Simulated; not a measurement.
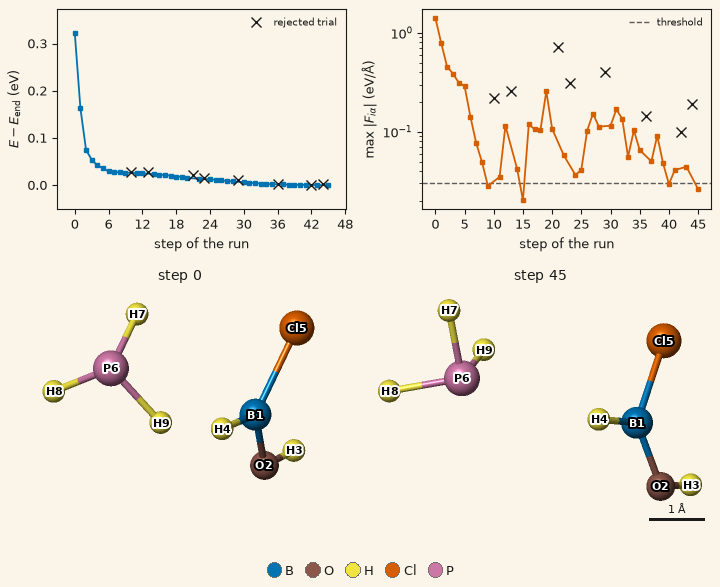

First and last geometry of a relaxation of BPH₅OCl, with the history of the run. A ball-and-stick model, seen at a tilt.

The run was meant to prepare an end point of a later path (reaction) calculation, from a guessed geometry; whether the relaxed structure still is that end point isn't judged here.

All numbers below come from an electronic-structure code, RHF/def2-SVP. Settings: no spin polarisation; force threshold 0.03 eV/Å; at most 50 steps.

Question: Read the history and describe the run.

Answer: It converged. H9 moves most after the best rigid fit: 2.09 Å. Largest moves by element: H 2.09 Å, O 1.06 Å, P 0.65 Å, Cl 0.53 Å, B 0.47 Å. Some distances before and after: B1–O2 1.366 → 1.330 Å, B1–Cl5 1.780 → 1.788 Å. The energy falls by 0.322 eV in 37 accepted moves (45 points after the start). The largest force component goes from 1.4 to 0.026 eV/Å. The line search rejected the trial steps at points 10, 13, 21, 23, 29, 36, 42, 44 of the run, counted from 0. The forces were under the threshold at step 9 (counted from 0), but the run went on from there.

```
step  E − E(0), eV  largest force component, eV/Å      note
   0        0.0000                         1.4183          
   1       -0.1592                         0.7893          
   2       -0.2475                         0.4569          
   3       -0.2681                         0.3876          
   4       -0.2805                         0.3142          
   5       -0.2859                         0.2899          
   6       -0.2931                         0.1420          
   7       -0.2944                         0.0764          
   8       -0.2949                         0.0491          
   9       -0.2955                         0.0283          
  10       -0.2947                         0.2218  rejected
  12       -0.2969                         0.1149          
  14       -0.2984                         0.0422          
  16       -0.3009                         0.1188          
  17       -0.3018                         0.1059          
  19       -0.3042                         0.2571          
  21       -0.3011                         0.7137  rejected
  23       -0.3065                         0.3099  rejected
  25       -0.3109                         0.0414          
  27       -0.3130                         0.1526          
  28       -0.3142                         0.1126          
  30       -0.3156                         0.1151          
  32       -0.3178                         0.1354          
  34       -0.3197                         0.1033          
  36       -0.3193                         0.1437  rejected
  38       -0.3210                         0.0912          
  39       -0.3213                         0.0480          
  41       -0.3216                         0.0409          
  43       -0.3218                         0.0443          
  45       -0.3221                         0.0263
```

Limits of the set-up: the start holds two separate molecules, 2.2 Å apart at their closest, whose relative position is a soft coordinate and is computed without a dispersion correction; Hartree-Fock leaves out electron correlation.

Timing: the run behind this (9 atoms in its input) took 50 s (wall time) on 2 threads of Arm Neoverse V1, with a peak memory of 0.16 GiB. The command was `dft run input.yaml --threads 2 --pin off --max-ram 3072MiB --backend cpu --events-out ev --progress --plain --runs-dir out`. The host was shared, and the program was a development build.
